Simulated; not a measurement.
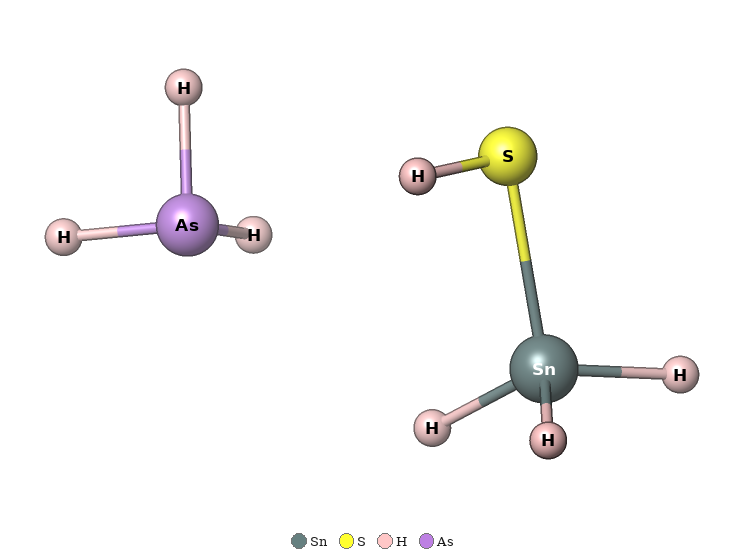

Distant atoms are faded towards the background colour. The computed structure is the end point of a PBE0-D4/def2-TZVP optimisation.

Q: Which symmetry elements does this geometry have?

A: It has no symmetry element but the identity, so the point group is C1. The group has 1 operation. The geometry is chiral, and symmetry allows a dipole moment.

Cost: the PBE0-D4/def2-TZVP run behind this (10 atoms in its input) took 47 s of wall time on 8 threads of Arm Neoverse V2. The host was shared with other jobs. The program was a development build.
